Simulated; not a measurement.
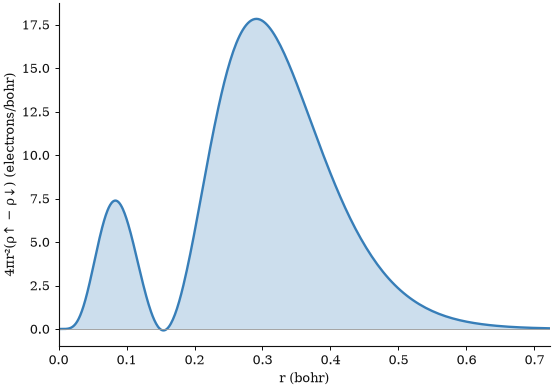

The Pu⁵⁴⁺ ion; electrons: [Kr] 4d4 (high spin). Method: scalar-relativistic Kohn-Sham, SCAN, spin-polarised, spherical densities, finite nucleus; computed with the in-house radial solver.

The plot shows the radial spin density.

Describe it and give its main numbers.

Answer. The curve integrates to 4 unpaired electrons, held by 4d (+4). Its largest value, 17.8 electrons/bohr, lies near r = 0.29 bohr. Regions of the opposite sign are negligible.

The run behind this took 0.2 s of wall time on one thread (processor not recorded).
